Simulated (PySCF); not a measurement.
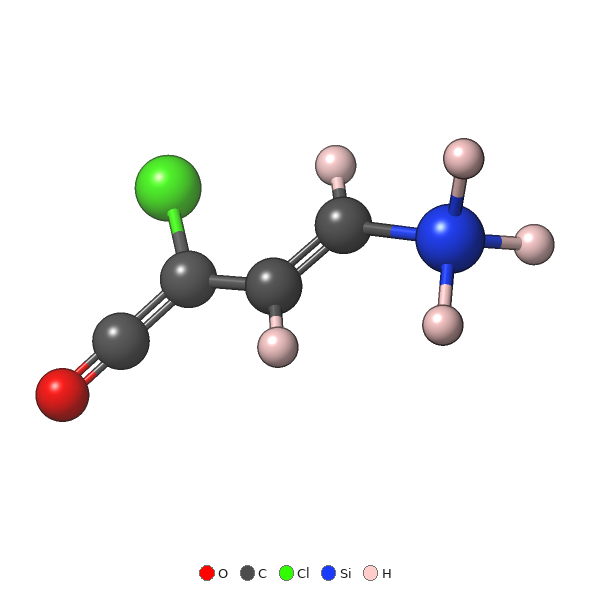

The computed structure is the end point of a PBE0-D3(BJ)/def2-SVP optimisation. No frequency run is at hand to confirm it as a minimum.

Give the structural formula.

SMILES: O=C=C(Cl)/C=C/[SiH3]

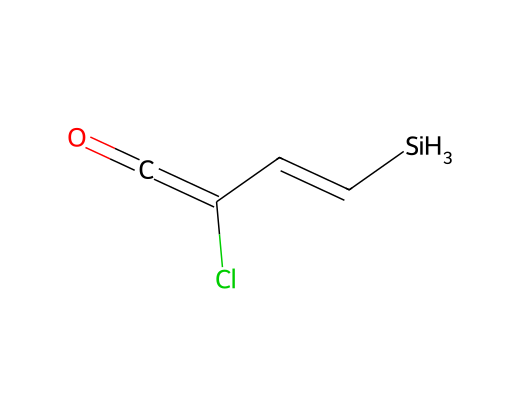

The PBE0-D3(BJ)/def2-SVP geometry optimisation behind this (12 atoms in its input) took 90 s of wall time on one thread of Arm Neoverse N1, with a peak memory of 0.52 GiB. The host was shared with other jobs, which can slow a run.
